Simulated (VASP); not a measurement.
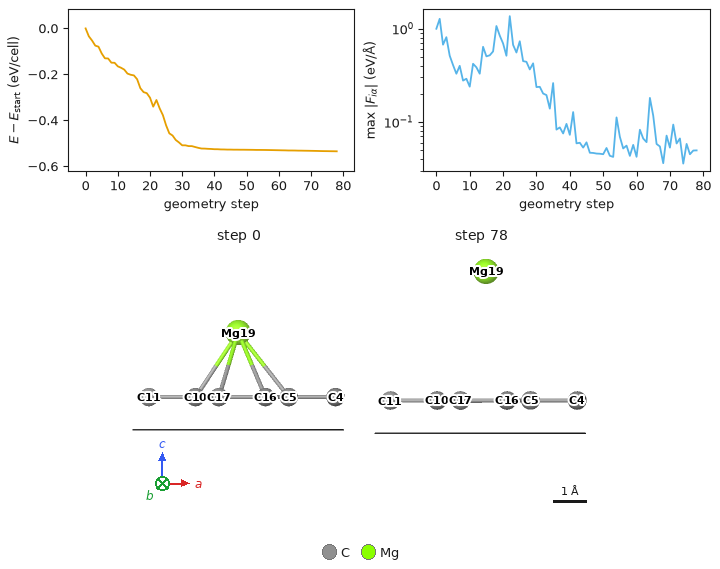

First and last geometry of a relaxation of a slab of composition MgC₁₈, with the history of the run. The picture is a ball-and-stick view of the cell of the calculation, outlined in the plane, without the vacuum (origin shifted), seen along the b axis.

The run lets the atoms move in a fixed cell.

Theory: VASP, Kohn-Sham DFT of a periodic cell, PBE, VASP PAW PBE potentials, recommended.

Input file:
```
ALGO = Normal
EDIFF = 1E-6
EDIFFG = -0.03
ENCUT = 520
GGA = PE
IBRION = 2
ISIF = 2
ISMEAR = 0
LASPH = True
LCHARG = False
LREAL = Auto
LWAVE = False
NELM = 100
NSW = 80
PREC = Accurate
SIGMA = 0.02
```

Run as
```bash
cat potpaw_PBE.64/C/POTCAR potpaw_PBE.64/Mg/POTCAR > POTCAR
mpirun -np 1 vasp_std > vasp.out
```

Read the history and describe the run.

The run was cut off at its time limit before the relaxation converged, so the last structure is only a point on the way. The largest move relative to the structure's centre is that of the Mg atom, 1.96 Å at 18° to the normal (+c side). By element the largest moves are Mg 1.96 Å, C 0.11 Å. The lattice vectors keep their values. Near-neighbour distances that change, for instance: C–Mg 2.219 → 4.265 Å, C–Mg 2.296 → 4.240 Å, C–Mg 2.395 → 4.216 Å, C–Mg 2.535 → 4.168 Å. Near contacts open, among them: C–Mg (2.22 → 4.26 Å), C–Mg (2.30 → 4.24 Å), C–Mg (2.39 → 4.22 Å), C–Mg (2.54 → 4.17 Å). After 78 geometry steps the energy has fallen by 0.534 eV per cell of the calculation. The largest force component goes from 1 to 0.05 eV/Å.

Time and hardware: the PBE relaxation behind this (19 atoms in its input) was stopped at its time limit after 81 min of wall time on one MPI rank of Intel Xeon Platinum 8559C (Emerald Rapids). The host was shared, so the time is rough.
